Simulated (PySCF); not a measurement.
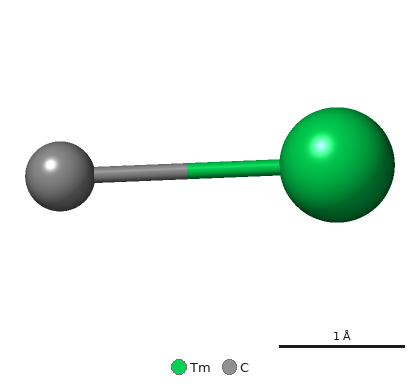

A diatomic species, drawn at its PBE/x2c-SVPall (UKS) bond length. State: neutral, quartet. Singly occupied orbitals: π↑↑ δ↑. Program: PySCF 2.14.0; spin-free X2C-1e, Gaussian nucleus.

Give the equilibrium distance, the harmonic wavenumber and the dissociation energy to ground-configuration atoms with HF/x2c-SVPall (ROHF); PBE/x2c-SVPall (UKS).

The species is CTm.

| level | r_e (Å) | ω_e (cm⁻¹) | D_e (eV) |
| --- | --- | --- | --- |
| HF/x2c-SVPall (ROHF) | 3.269 | 45 | 0.01 |
| PBE/x2c-SVPall (UKS) | 2.228 | 430 | 2.61 |

The determinant isn't a pure spin state (⟨S²⟩ up to 4.29).
